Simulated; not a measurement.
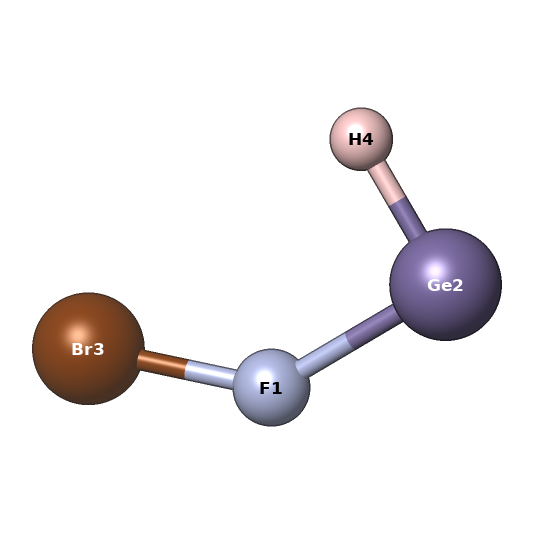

Atoms carry their numbers in the input. Charge +1, singlet. Computed geometry: PBE0-D4/def2-TZVP optimisation. No frequency run is at hand to confirm it as a minimum.

Estimate the angles Ge2–F1–Br3, F1–Ge2–H4.

| angle | degrees |
| --- | --- |
| Ge2–F1–Br3 | 139.6 |
| F1–Ge2–H4 | 90.2 |

The PBE0-D4/def2-TZVP run behind this (4 atoms in its input) took 40 s of wall time on 2 threads of Arm Neoverse V1. The host was shared, and the program was a development build.
